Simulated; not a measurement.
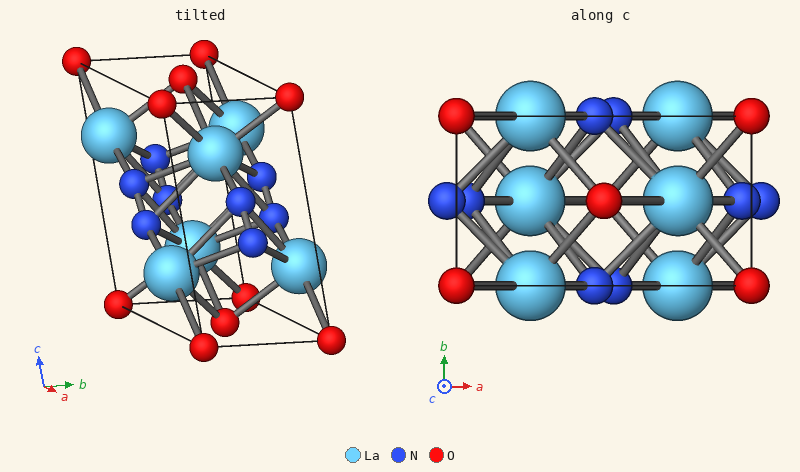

The crystal in a ball-and-stick representation, seen slightly off an axis and along the c axis. The parallelepiped is the conventional unit cell. Cell: a = 7.32 Å, b = 3.63 Å, c = 7.06 Å, α = 90.00°, β = 120.46°, γ = 90.00°.

It goes back to a structure type filled with these elements by a generator (whether the compound takes this form wasn't checked). Earlier steps of the study may have refined or changed the cell and positions. A calculation with the program used it as input.

### State composition, symmetry and coordination.

Its composition is La₂N₂O. The symmetry is that of C2/m (No. 12), on a base-centred monoclinic lattice. In the cell are 4 La, 4 N, 2 O, which makes 2 formula units. Numbers of contacts at bonding distance: La 8, N 6 and O 6.

The numbers come from DFT LDA, scalar-relativistic, plane waves, PAW, using a 420 eV plane-wave basis, k-points about 0.17 Å⁻¹ apart, Gaussian smearing of 0.1 eV, no spin polarisation.

### What does the calculation say: metal or gapped?

A metal: bands cross the Fermi level.

### How charged are the atoms, by the Bader scheme?

La +1.78 e; N -1.09 e; O -1.38 e.

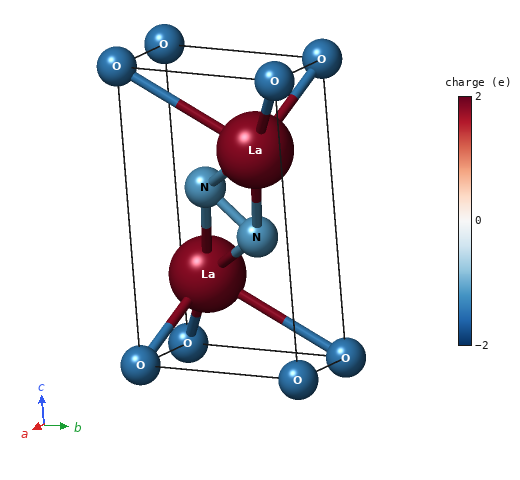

The atoms coloured by those charges. The run's cell of 5 atoms is drawn in a reduced setting, so axes and origin can differ from the first picture.

### Can this geometry be taken as optimised?

No. The largest force is 0.65 eV/Å, on N. The pressure is -8.0 GPa, so the cell would contract.

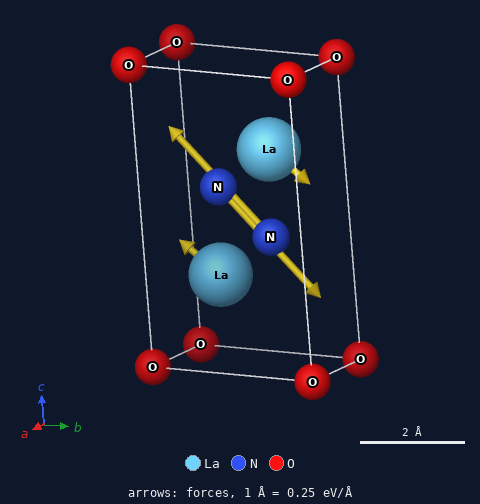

The forces as arrows. The run's cell of 5 atoms is drawn in a reduced setting, so axes and origin can differ from the first picture.

Cost: the LDA single point behind this (5 atoms in its input) needed 71 s of wall time on one thread of Intel Xeon 6975P-C (Granite Rapids), with a peak memory of 1 GiB. The command was `dft run input.yaml --threads 1 --pin off --max-ram 2560MiB --backend cpu --events-out ev --progress --plain --runs-dir out`. The host was shared with other jobs. The program was a development build.
